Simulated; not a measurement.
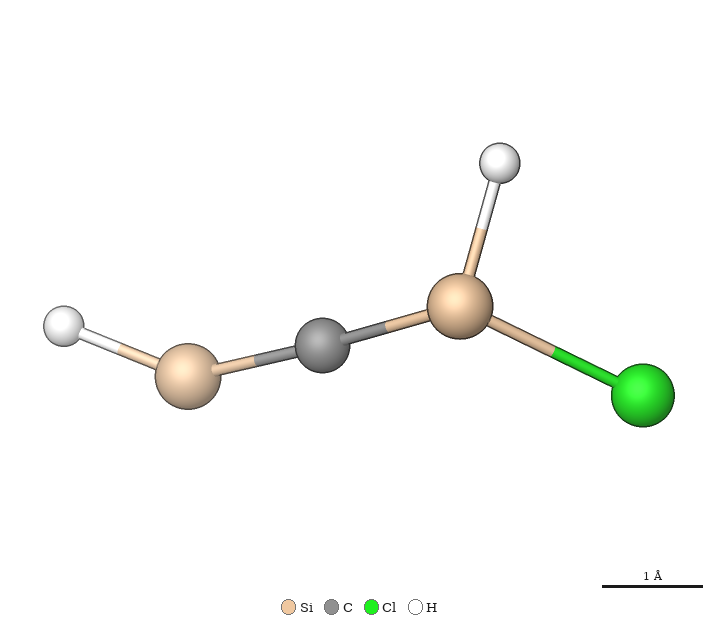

The picture shows the input geometry.

Input:

```yaml
crystal:
  periodic: [false, false, false]
  atoms:
    - {symbol: Si, position_ang: [0.711887, -2.726817, 0.774763]}
    - {symbol: C, position_ang: [0.322792, -1.186125, 0.340926]}
    - {symbol: Si, position_ang: [0.008507, 0.486727, -0.097974]}
    - {symbol: Cl, position_ang: [-1.982073, 0.888892, -0.773015]}
    - {symbol: H, position_ang: [1.521307, -3.534035, 1.617164]}
    - {symbol: H, position_ang: [0.136089, 1.500107, 0.998519]}
basis:
  gaussian: {orbitals: def2-SVPD}
total_charge: -1
hamiltonian: {xc: pbe, dispersion: d4}
relax: {f_tol: 0.03, max_steps: 250}
```

Command:

```sh
dft run in.yaml --threads 2 --pin off --events-out ev --progress --plain --max-ram 4352MiB
```

Result (its end):

```
1029 factors; their error is unknown
mean field -29323.04367800 eV, -1077.6019792935 hartree, gradient 2.6e-5 eV, S^2 0.000000; 1 other end points of the search recorded, 0 dependent functions left out
the calculation of the forces begins
reference -29323.04372355 eV, -1077.6019809674 hartree; 27, 27 occupied and 84, 84 virtual orbitals, 1029 factors
Total energy: -29323.25637714 eV, -1077.6097958428 hartree
Atom 0 at     0.487146    -2.778089     1.546782 Å, force    -0.000442     0.028023    -0.021513 eV/Å
Atom 1 at     0.162281    -1.222010     0.820369 Å, force     0.001776    -0.021818     0.012459 eV/Å
Atom 2 at     0.017891     0.334970     0.092673 Å, force     0.007794    -0.027426    -0.004184 eV/Å
Atom 3 at    -1.699252     0.805426    -1.198371 Å, force     0.017934    -0.000733     0.020674 eV/Å
Atom 4 at     1.662843    -3.295590     0.658947 Å, force    -0.012215     0.012735     0.001469 eV/Å
Atom 5 at     0.087599     1.584043     0.939984 Å, force    -0.014848     0.009218    -0.008906 eV/Å
Dipole moment:    -0.155604     0.534550    -0.298535 e Å
```

A run of the calculation behind this (6 atoms in its input) took 30 s of wall time on 2 threads of Arm Neoverse V2. The host was shared, so the time is rough. The program was a development build.
